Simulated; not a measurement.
**Ga2B: a trial structure relaxed**

Where does Ga2B go from the start given, YCd2 type (P-3m1, No. 164)?

Method: DFT PBE, scalar-relativistic, plane waves, PAW.

### Step 1. The structure to begin with

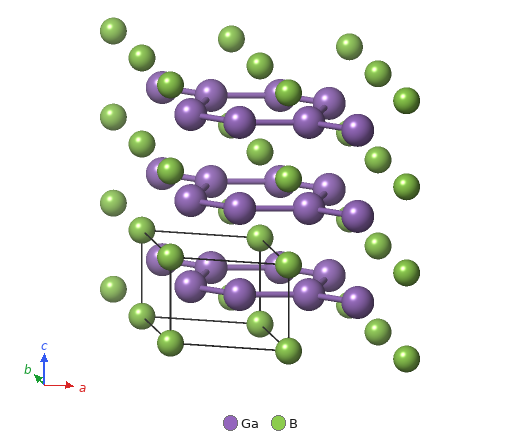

The starting structure, seen slightly off an axis (gallium purple, boron green). 2×2×3 cells are drawn. Atoms on the faces are drawn again on the opposite ones.

Coordinates:

```cif
data_structure
_symmetry_space_group_name_H-M 'P-3m1'
_symmetry_Int_Tables_number 164
_cell_length_a 4.0230
_cell_length_b 4.0230
_cell_length_c 2.8850
_cell_angle_alpha 90.000
_cell_angle_beta 90.000
_cell_angle_gamma 120.000
_cell_volume 40.44
loop_
_atom_site_label
_atom_site_type_symbol
_atom_site_symmetry_multiplicity
_atom_site_Wyckoff_symbol
_atom_site_fract_x
_atom_site_fract_y
_atom_site_fract_z
_atom_site_occupancy
Ga1 Ga 2 d 0.33333 0.66667 0.47830 1
B1 B 1 a 0.00000 0.00000 0.00000 1
```

### Step 2. A first look at the start

input.yaml

```yaml
crystal:
  lattice:
    - [4.0229553795, 0.0, 0.0]
    - [-2.0114776898, 3.483981557, 0.0]
    - [0.0, 0.0, 2.8849573563]
  atoms:
    - { symbol: Ga, position: [0.3333333333, 0.6666666667, 0.4783] }
    - { symbol: Ga, position: [0.6666666667, 0.3333333333, 0.5217] }
    - { symbol: B, position: [0.0, 0.0, 0.0] }
basis:
  ecutwfc: 420
kpoints:
  mp_grid: { grid: [6, 6, 6] }
hamiltonian:
  xc: pbe
scf:
  occupations: { method: gaussian, width: 0.1 }
  lower_state_search: "off"
output:
  forces: true
  stress: true
  eigenvalues: true
```

Command:

```bash
dft run input.yaml --threads 1 --pin off --max-ram 2560MiB --backend cpu --events-out ev --progress --plain --runs-dir out
```

Log, cut to the lines that bear on the results:

```text
Warning: RAYON_NUM_THREADS=1 ignored (pool sized by the plan → 1); use --threads N
[...]
Pseudopotentials: kind: paw
Pseudopotential: Ga, paw, valence charge 13, recommended cutoff 420 eV (normal), Ga.paw
Pseudopotential: B, paw, valence charge 3, recommended cutoff 420 eV (normal), B.paw
Functional definition: PBE
[...]
Crystal: 3 atoms, lattice volume = 40.435 Å³
Basis set: ecut = 420 eV, 801 PW (Γ), exchange–correlation on 54×54×40 points (8 copies of the dense FFT grid, shifted against one another)
Bands: 19, of which v1, the nominal top of the filled ones, is band 15 counted from 1 (14 counted from 0)
Symmetry: 12 space group operations
Space group: P-3m1 (ITA 164), of the structure as read, at distance tolerance 3.4e-5 Å
[...]
Free energy (F): -7718.156767 eV
[...]
E sigma→0 (E₀):  -7718.154567 eV
Entropy (-TS):   -0.004400 eV (-1.467 meV/atom)
Fermi energy:    11.129147 eV
[...]
--- Forces (eV/Å), atoms counted from 1 ---
  atom   1  Ga     0.00000000     0.00000000    -0.31153138
  atom   2  Ga    -0.00000000    -0.00000000     0.31153138
  atom   3  B      0.00000000    -0.00000000     0.00000000
[...]
--- Stress (GPa, compression-positive) ---
       20.867527       0.000000       0.000000
       -0.000000      20.867527      -0.000000
        0.000000      -0.000000       7.415304
  P = ⅓ Tr σ = 16.3835 GPa (163.835 kbar)
--- Band table (eV; the first three rows and the last of 34) ---
  k-point 0: bands = ["-4.2656", "-4.0389", "-4.0389", "-3.9184", "-3.9184", "-3.7901", "-3.7901", "-3.7615", "-3.5798", "-3.5798", "-1.5755", "9.7624", "9.9886", "9.9886", "10.6573", "10.6573", "11.9420", "13.5172", "19.2952"]
[...]
```

Run time: 1.6 s. Hardware: 1 thread of Arm Neoverse V1, shared host; peak memory 0.3 GiB.

From the probe: pressure 16.4 GPa, largest force 0.31 eV/Å, gap on this mesh none (metal). With stress or forces this large, a rough relaxation on a coarse mesh goes ahead of the careful one.

### Step 3. A loose first relaxation

Changes to input.yaml since step 2:

```diff
@@ -22 +22,6 @@
   eigenvalues: true
+relax:
+  adjacent_minimum: "off"
+  f_tol: 0.04
+  max_steps: 70
+  cell: { stress_tol: 0.4 }
```

Command:

```bash
dft run input.yaml --threads 1 --pin off --max-ram 2560MiB --backend cpu --events-out ev --progress --plain --runs-dir out
```

Log:

```text
Warning: RAYON_NUM_THREADS=1 ignored (pool sized by the plan → 1); use --threads N
Engine: dft, aarch64-unknown-linux-gnu
[... 4 set-up lines as earlier in the session ...]
  parameter kappa = 0.804
  parameter beta = 0.06672455060314922
  exchange = pbe_x(kappa = kappa, mu = beta*pi^2/3)
  correlation = pbe_c(beta = beta)
Crystal: 3 atoms, lattice volume = 40.435 Å³
Basis set: ecut = 420 eV, 801 PW (Γ), exchange–correlation on 54×54×40 points (8 copies of the dense FFT grid, shifted against one another)
Bands: 19, of which v1, the nominal top of the filled ones, is band 15 counted from 1 (14 counted from 0)
[... 2 set-up lines as earlier in the session ...]
k-points: 34 of 216
Non-local potential: Ga, projectors of the file, l = 0: 2, l = 1: 2, l = 2: 3, l = 3: 1
Non-local potential: B, projectors of the file, l = 0: 2, l = 1: 2, l = 2: 1
PAW form: soft (Blöchl's): semilocal exchange-correlation on the pseudo side does not see the compensation charge
PAW one-centre angular grid: Ga, 590 points (default); XC on 64 Gauss nodes
PAW one-centre angular grid: B, 110 points (default); XC on 64 Gauss nodes
Initial density: superposition of atomic densities (neutral atoms: chi_scale 0, normalization atom), corrected by the library's trained network
Initial wavefunctions: pseudopotential atomic-orbital guess
Functional: x = pbe(κ = 0.804, μ = 0.2195149727645171), c = pbe(β = 0.06672455060314922)
SCF iter   1: F=—  HF=-7718.156658 eV  |F-HF|=—  |Δ(HF+E_count)|=         —  Δρ=1.93e-3  dr2=1.46e-3  ethr=1.77e-3  ⟨swp⟩=4.9  Hψ=2762  notcnv=0
preconditioner: auto → none  [metal: Δε(μ)=0.057 eV  Ē_g=15.633 eV  σ=0.100 eV  W_gap=0.30  n_scr=8 (ndim 8)  ℏωp=31.4 eV  f_vac=0.000  D(μ)=0.88/eV (n_scr^D=6)  sad-step TF]
SCF iter   2: F=—  HF=-7718.156813 eV  |F-HF|=—  |Δ(HF+E_count)|=   1.54e-4  Δρ=1.26e-3  dr2=6.52e-4  ethr=5.03e-6  ⟨swp⟩=2.2  Hψ=1190  notcnv=0
SCF iter   3: F=—  HF=-7718.156808 eV  |F-HF|=—  |Δ(HF+E_count)|=   5.06e-6  Δρ=4.45e-4  dr2=4.80e-5  ethr=2.25e-6  ⟨swp⟩=2.0  Hψ=1114  notcnv=0
SCF iter   4: F=—  HF=-7718.156753 eV  |F-HF|=—  |Δ(HF+E_count)|=   5.41e-5  Δρ=1.04e-4  dr2=2.22e-6  ethr=1.65e-7  ⟨swp⟩=2.0  Hψ=1117  notcnv=0
SCF iter   5: F=—  HF=-7718.156767 eV  |F-HF|=—  |Δ(HF+E_count)|=   1.36e-5  Δρ=2.82e-5  dr2=1.06e-7  ethr=7.66e-9  ⟨swp⟩=2.4  Hψ=985  notcnv=0
SCF iter   6: F=-7718.156767 eV  HF=-7718.156767 eV  |F-HF|=5.53e-9  |Δ(HF+E_count)|=   2.25e-7  Δρ=5.09e-6  dr2=1.07e-8  ethr=3.45e-10  ⟨swp⟩=5.9  Hψ=2884  notcnv=0
SCF 1 converged in 6 iterations: F = -7718.156767 eV  dr2 = 1.07e-8
relax step   1: F+E_penalty+E_count = -7718.15676728 eV  Δ(F+E_penalty+E_count) = +0.000e0 eV  max|allowed force component| = 3.115e-1 eV/Å  Δτ_max = 0.0000 Å  P = +16.383 GPa  Ω = 40.435 Å³  (6 SCF iters, dr2 threshold 1.00e-7 eV, accepted)
Crystal: 3 atoms, lattice volume = 45.739 Å³
Basis set: ecut = 420 eV, 869 PW (Γ), exchange–correlation on 54×54×40 points (8 copies of the dense FFT grid, shifted against one another)
Initial density: handed on by an earlier stage of this run
Initial wavefunctions: those handed on with the density
iter 1 solved again at ethr=5.99e-5 eV; its pass at ethr=3.10e-3 eV (dr2=1.74e-2 eV) is discarded
SCF iter   1: F=—  HF=-7718.467583 eV  |F-HF|=—  |Δ(HF+E_count)|=         —  Δρ=5.06e-3  dr2=1.75e-2  ethr=5.99e-5  ⟨swp⟩=1.3  Hψ=4254  notcnv=0
preconditioner: auto → none  [insulator: Δε(μ)=0.105 eV  Ē_g=15.186 eV  σ=0.100 eV  W_gap=0.54  n_scr=8 (ndim 8)  ℏωp=29.6 eV  f_vac=0.000  D(μ)=0.72/eV (n_scr^D=0)  ε∞_Penn≈4.8]
SCF iter   2: F=—  HF=-7718.462680 eV  |F-HF|=—  |Δ(HF+E_count)|=   4.90e-3  Δρ=1.58e-3  dr2=1.15e-3  ethr=5.99e-5  ⟨swp⟩=2.6  Hψ=1136  notcnv=0
SCF iter   3: F=—  HF=-7718.462254 eV  |F-HF|=—  |Δ(HF+E_count)|=   4.26e-4  Δρ=6.96e-4  dr2=1.73e-4  ethr=3.98e-6  ⟨swp⟩=2.0  Hψ=1110  notcnv=0
SCF iter   4: F=—  HF=-7718.462188 eV  |F-HF|=—  |Δ(HF+E_count)|=   6.63e-5  Δρ=1.92e-4  dr2=9.98e-6  ethr=5.96e-7  ⟨swp⟩=2.0  Hψ=1126  notcnv=0
iter 5 did not close the SCF: its close was put off for the readings that it lacked (scf_convergence_deferred on its scf_iter line)
SCF iter   5: F=-7718.462194 eV  HF=-7718.462194 eV  |F-HF|=5.42e-8  |Δ(HF+E_count)|=   5.93e-6  Δρ=2.17e-5  dr2=7.31e-8  ethr=3.44e-8  ⟨swp⟩=3.0  Hψ=1158  notcnv=0
SCF iter   6: F=-7718.462194 eV  HF=-7718.462194 eV  |F-HF|=8.37e-10  |Δ(HF+E_count)|=   6.63e-8  Δρ=2.05e-6  dr2=1.72e-9  ethr=2.52e-10  ⟨swp⟩=3.8  Hψ=2745  notcnv=0
SCF 2 converged in 6 iterations: F = -7718.462194 eV  dr2 = 1.72e-9
relax step   2: F+E_penalty+E_count = -7718.46219394 eV  Δ(F+E_penalty+E_count) = -3.054e-1 eV  max|allowed force component| = 2.980e-1 eV/Å  Δτ_max = 0.0197 Å  P = +3.525 GPa  Ω = 45.739 Å³  energy of the carried Pulay correction = -3.027e-3 eV  (6 SCF iters, dr2 threshold 3.00e-7 eV, accepted)
Crystal: 3 atoms, lattice volume = 46.829 Å³
Basis set: ecut = 420 eV, 891 PW (Γ), exchange–correlation on 54×54×40 points (8 copies of the dense FFT grid, shifted against one another)
iter 1 solved again at ethr=3.10e-5 eV; its pass at ethr=3.10e-3 eV (dr2=8.98e-3 eV) is discarded
SCF iter   1: F=—  HF=-7718.581051 eV  |F-HF|=—  |Δ(HF+E_count)|=         —  Δρ=4.60e-3  dr2=9.20e-3  ethr=3.10e-5  ⟨swp⟩=1.4  Hψ=4341  notcnv=0
preconditioner: auto → none  [metal: Δε(μ)=0.016 eV  Ē_g=14.960 eV  σ=0.100 eV  W_gap=0.09  n_scr=8 (ndim 8)  ℏωp=29.2 eV  f_vac=0.000  D(μ)=1.21/eV (n_scr^D=8)]
SCF iter   2: F=—  HF=-7718.579353 eV  |F-HF|=—  |Δ(HF+E_count)|=   1.70e-3  Δρ=1.91e-3  dr2=1.10e-3  ethr=3.10e-5  ⟨swp⟩=2.1  Hψ=1134  notcnv=0
SCF iter   3: F=—  HF=-7718.579267 eV  |F-HF|=—  |Δ(HF+E_count)|=   8.60e-5  Δρ=5.80e-4  dr2=9.09e-5  ethr=3.81e-6  ⟨swp⟩=2.0  Hψ=1000  notcnv=0
SCF iter   4: F=—  HF=-7718.579213 eV  |F-HF|=—  |Δ(HF+E_count)|=   5.43e-5  Δρ=1.32e-4  dr2=4.82e-6  ethr=3.13e-7  ⟨swp⟩=2.0  Hψ=1140  notcnv=0
iter 5 did not close the SCF: its close was put off for the readings that it lacked (scf_convergence_deferred on its scf_iter line)
SCF iter   5: F=-7718.579215 eV  HF=-7718.579215 eV  |F-HF|=1.51e-7  |Δ(HF+E_count)|=   1.60e-6  Δρ=3.11e-5  dr2=1.64e-7  ethr=1.66e-8  ⟨swp⟩=2.0  Hψ=1114  notcnv=0
SCF iter   6: F=-7718.579215 eV  HF=-7718.579215 eV  |F-HF|=5.37e-9  |Δ(HF+E_count)|=   1.76e-7  Δρ=4.08e-6  dr2=6.63e-9  ethr=5.66e-10  ⟨swp⟩=3.9  Hψ=2883  notcnv=0
SCF 3 converged in 6 iterations: F = -7718.579215 eV  dr2 = 6.63e-9
relax step   3: F+E_penalty+E_count = -7718.57921487 eV  Δ(F+E_penalty+E_count) = -1.170e-1 eV  max|allowed force component| = 3.780e-1 eV/Å  Δτ_max = 0.0579 Å  P = +0.332 GPa  Ω = 46.829 Å³  energy of the carried Pulay correction = -3.604e-3 eV  (6 SCF iters, dr2 threshold 3.00e-7 eV, accepted)
[... 12 lines left out ...]
relax step   4: F+E_penalty+E_count = -7718.80035236 eV  Δ(F+E_penalty+E_count) = -2.211e-1 eV  max|allowed force component| = 4.700e-1 eV/Å  Δτ_max = 0.1585 Å  P = -2.190 GPa  Ω = 46.864 Å³  energy of the carried Pulay correction = -3.623e-3 eV  (7 SCF iters, dr2 threshold 3.00e-7 eV, accepted)
[... 11 lines left out ...]
relax step   5: F+E_penalty+E_count = -7718.92683804 eV  Δ(F+E_penalty+E_count) = -1.265e-1 eV  max|allowed force component| = 3.974e-1 eV/Å  Δτ_max = 0.1381 Å  P = -2.051 GPa  Ω = 45.849 Å³  energy of the carried Pulay correction = -3.086e-3 eV  (6 SCF iters, dr2 threshold 3.00e-7 eV, accepted)
[... 11 lines left out ...]
relax step   6: F+E_penalty+E_count = -7719.08324822 eV  Δ(F+E_penalty+E_count) = -1.564e-1 eV  max|allowed force component| = 3.208e-1 eV/Å  Δτ_max = 0.1949 Å  P = -2.591 GPa  Ω = 45.204 Å³  energy of the carried Pulay correction = -2.739e-3 eV  (6 SCF iters, dr2 threshold 3.00e-7 eV, accepted)
[... 10 lines left out ...]
relax step   7: F+E_penalty+E_count = -7719.25720070 eV  Δ(F+E_penalty+E_count) = -1.740e-1 eV  max|allowed force component| = 1.163e-1 eV/Å  Δτ_max = 0.1953 Å  P = -1.885 GPa  Ω = 44.007 Å³  energy of the carried Pulay correction = -2.080e-3 eV  (6 SCF iters, dr2 threshold 3.00e-7 eV, accepted)
[... 11 lines left out ...]
relax step   8: F+E_penalty+E_count = -7719.27523189 eV  Δ(F+E_penalty+E_count) = -1.803e-2 eV  max|allowed force component| = 1.201e-4 eV/Å  Δτ_max = 0.0392 Å  P = +0.741 GPa  Ω = 42.813 Å³  energy of the carried Pulay correction = -1.405e-3 eV  (6 SCF iters, dr2 threshold 3.00e-7 eV, accepted)
[... 9 lines left out ...]
relax step   9: F+E_penalty+E_count = -7719.27611706 eV  Δ(F+E_penalty+E_count) = -8.852e-4 eV  max|allowed force component| = 1.333e-3 eV/Å  Δτ_max = 0.0067 Å  P = +0.004 GPa  Ω = 43.195 Å³  energy of the carried Pulay correction = -1.623e-3 eV  (4 SCF iters, dr2 threshold 3.00e-7 eV, accepted)
Basis set: ecut = 420 eV, 855 PW (Γ), exchange–correlation on 60×60×40 points (8 copies of the dense FFT grid, shifted against one another)
Initial wavefunctions: pseudopotential atomic-orbital guess (no wavefunctions were taken with the density)
iter 1 solved again at ethr=1.45e-7 eV; its pass at ethr=3.10e-3 eV (dr2=4.22e-5 eV) is discarded
SCF iter   1: F=—  HF=-7719.277095 eV  |F-HF|=—  |Δ(HF+E_count)|=         —  Δρ=1.04e-3  dr2=1.12e-5  ethr=1.45e-7  ⟨swp⟩=2.8  Hψ=4293  notcnv=0
preconditioner: auto → none  [insulator: Δε(μ)=0.213 eV  Ē_g=15.495 eV  σ=0.100 eV  W_gap=0.55  n_scr=8 (ndim 8)  ℏωp=30.4 eV  f_vac=0.000  D(μ)=1.15/eV (n_scr^D=6)  ε∞_Penn≈4.9]
SCF iter   2: F=—  HF=-7719.278224 eV  |F-HF|=—  |Δ(HF+E_count)|=   1.13e-3  Δρ=5.21e-4  dr2=3.02e-6  ethr=3.85e-8  ⟨swp⟩=1.4  Hψ=699  notcnv=0
SCF iter   3: F=—  HF=-7719.278599 eV  |F-HF|=—  |Δ(HF+E_count)|=   3.75e-4  Δρ=5.53e-5  dr2=1.40e-6  ethr=1.04e-8  ⟨swp⟩=2.2  Hψ=1112  notcnv=0
SCF iter   4: F=—  HF=-7719.278600 eV  |F-HF|=—  |Δ(HF+E_count)|=   1.44e-6  Δρ=5.95e-6  dr2=5.13e-9  ethr=4.82e-9  ⟨swp⟩=2.0  Hψ=1132  notcnv=0
SCF iter   5: F=-7719.278600 eV  HF=-7719.278600 eV  |F-HF|=2.36e-10  |Δ(HF+E_count)|=   3.04e-8  Δρ=1.44e-6  dr2=2.84e-10  ethr=6.62e-12  ⟨swp⟩=4.0  Hψ=2248  notcnv=0
SCF 10 converged in 5 iterations: F = -7719.278600 eV  dr2 = 2.84e-10
relax step  10: F+E_penalty+E_count = -7719.27860037 eV  Δ(F+E_penalty+E_count) = -2.483e-3 eV  max|allowed force component| = 1.739e-3 eV/Å  Δτ_max = 0.0000 Å  P = +0.064 GPa  Ω = 43.195 Å³  stress off target by 2.10e-1 GPa  SCF on the basis re-selected at this cell (its energy is not comparable with the rows above)  (5 SCF iters)
basis re-selected at this cell: Δ(F+E_penalty+E_count) = -2.483e-3 eV, ΔP = +0.060 GPa vs the last step (what re-selecting the basis moved, of the pressure what is left beyond the Pulay correction that the steps carried, after the strain that the cell walked since its last selection, with what the two solves' SCF thresholds leave and, on support functions, any second-order correction that the steps lacked; it is no measure of the basis error at this ecutwfc). The dense FFT grid was sized anew with the basis: this SCF ran on 30×30×20 points, the steps before it on 27×27×20, so part of this shift can come from that change (see relax.cell in the input reference). This SCF's stress stands 2.10e-1 GPa from its target on what of the cell is left free (relax.cell.stress_tol is 4.00e-1 GPa) and its largest allowed force component is 1.74e-3 eV/Å (relax.f_tol is 4.00e-2 eV/Å): within both
SCF converged after 5 iterations
Free energy (F): -7719.278600 eV
Harris-Foulkes:  -7719.278600 eV  (|F-HF|=2.36e-10)
Internal energy: -7719.272860 eV  (E = F + TS)
E sigma→0 (E₀):  -7719.275730 eV
Entropy (-TS):   -0.005740 eV (-1.913 meV/atom)
Fermi energy:    10.309253 eV
--- Per-component energies (eV) ---
  E_band       = -43.425605
  E_kinetic    = 270.091446
  E_local      = -3713.549652  (includes V_loc(G=0)·N_el)
  E_nonlocal   = 860.464591
  E_hartree    = 1754.809958
  E_xc         = -168.738222
  E_vxc        = -151.864468  (∫ρ·V_xc dr)
  E_paw        = -4052.044564  (= ΣΔE_a)
  E_vpaw       = -818.187406  (= ΣTr[D̂ρ^β])
  E_aug_tail   = -0.000213  (compensation charges beyond the density's cutoff)
  E_ewald      = -2670.306204
  E_smearing   = -0.005740  (= −TS)
  E_closure    = -0.000000  (closes the sum)
  Σ components = -7719.278600   (vs F -7719.278600, Δ=0.00e0)
--- Forces (eV/Å), atoms counted from 1 ---
  atom   1  Ga    -0.00000000     0.00000000     0.00173892
  atom   2  Ga     0.00000000    -0.00000000    -0.00173892
  atom   3  B      0.00000000     0.00000000     0.00000000
  max |Σ_I F_I| component: 4.63e-18 eV/Å
--- Stress (GPa, compression-positive) ---
        0.200545      -0.000000       0.000000
       -0.000000       0.200545       0.000000
       -0.000000       0.000000      -0.209737
  P = ⅓ Tr σ = 0.0638 GPa (0.638 kbar)
--- Band table (eV; the first three rows and the last of 34) ---
  k-point 0: bands = ["-4.9479", "-4.7810", "-4.7084", "-4.7084", "-4.6677", "-4.6677", "-4.5587", "-4.5587", "-4.4353", "-4.4353", "-1.9986", "8.1601", "8.5188", "8.5188", "9.1957", "9.2921", "9.2921", "14.9521", "17.6910"]
  k-point 1: bands = ["-4.8471", "-4.7632", "-4.7632", "-4.7151", "-4.7151", "-4.6961", "-4.5222", "-4.5222", "-4.4409", "-4.4409", "-1.4657", "8.5091", "8.9086", "8.9086", "9.6037", "9.8880", "9.8880", "11.5407", "17.4134"]
  k-point 2: bands = ["-4.8465", "-4.8465", "-4.8124", "-4.8124", "-4.6445", "-4.5392", "-4.4768", "-4.4768", "-4.4447", "-4.4447", "0.1306", "6.8181", "9.8631", "9.8956", "9.8956", "11.2044", "11.5587", "11.5587", "14.6237"]
  k-point 33: bands = ["-4.7986", "-4.7986", "-4.7942", "-4.7755", "-4.6428", "-4.6046", "-4.6046", "-4.4676", "-4.4078", "-4.4078", "5.1647", "5.6184", "5.6184", "7.6490", "7.6552", "7.6552", "14.6404", "14.6404", "16.4417"]
--- Relaxed structure (9 steps of the walk, 9 accepted, 1 SCFs on fresh bases) ---
  F+E_penalty+E_count = -7719.27860037 eV   max|allowed force component| = 1.739e-3 eV/Å   (the final SCF, on the basis selected at the relaxed cell)
  cell:  # Å, volume = 43.1954 Å³
    - [4.251990518767333, 3.051123074880271e-11, 3.668949257947907e-18]
    - [-2.1259952594100895, 3.682331805887829, -5.635133239405832e-18]
    - [2.631091114145255e-18, -3.1471860104860287e-18, 2.7588111741376746]
  atoms:
    - { symbol: Ga, position: [0.3333333333333333, 0.6666666666666666, 0.19739147009771993] }
    - { symbol: Ga, position: [0.6666666666666666, 0.33333333333333326, 0.8026085299022802] }
    - { symbol: B, position: [3.169845137522855e-34, 1.3174963641673046e-33, 4.0086634722430586e-19] }
```

Wall time 20 s (1 thread of Arm Neoverse V1, shared host); peak memory 0.32 GiB.

Step by step:

```csv
step,energy from step 1 (eV/cell),largest force component (eV/Å),pressure (GPa),volume (Å³)
1,0.0000,0.3115,16.38,40.44
2,-0.3054,0.2980,3.52,45.74
3,-0.4224,0.3780,0.33,46.83
4,-0.6436,0.4700,-2.19,46.86
5,-0.7701,0.3974,-2.05,45.85
6,-0.9265,0.3207,-2.59,45.20
7,-1.1004,0.1163,-1.88,44.01
8,-1.1185,0.0001,0.74,42.81
9,-1.1193,0.0013,0.00,43.20
10,-1.1218,0.0017,0.06,43.20
```

Step 1 is the start. Step 10 repeats the geometry before it on a plane-wave basis chosen anew for that cell, so its energy need not be comparable with the rows above.

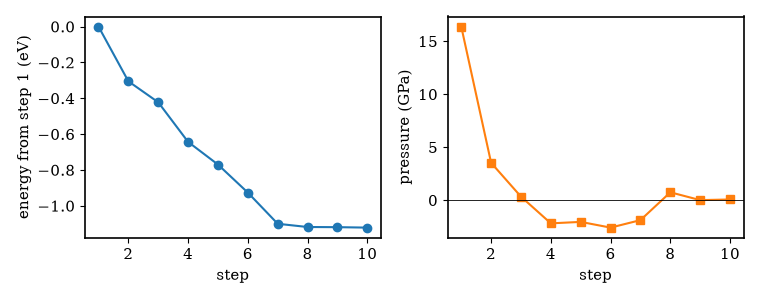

Energy and pressure along the relaxation.

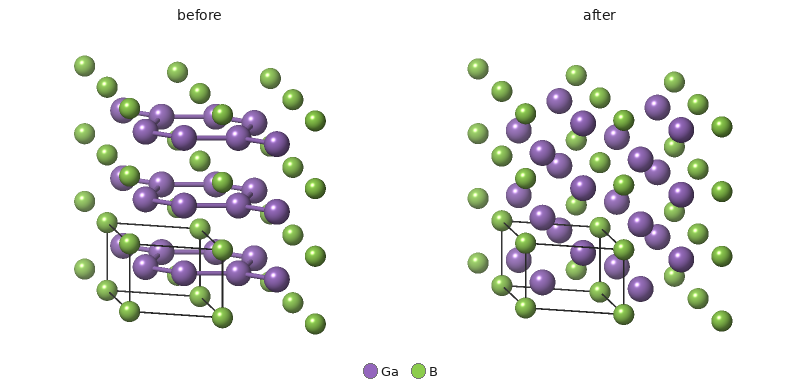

The structure before (left) and after (right) the relaxation, drawn at the same scale.

|  | before | after | change |
| --- | --- | --- | --- |
| a (Å) | 4.023 | 4.252 | +5.7 % |
| b (Å) | 4.023 | 4.252 | +5.7 % |
| c (Å) | 2.885 | 2.759 | -4.4 % |
| volume (Å³/atom) | 13.48 | 14.40 | +6.8 % |
| shortest distance (Å) | 2.326 | 2.515 | +8.1 % |
| space group (0.01 Å) | P-3m1 | P-3m1 | same |

Forces and stress were held to the start's 12 operations: a distortion of lower symmetry was not tested.

[end of part 1 of 3]
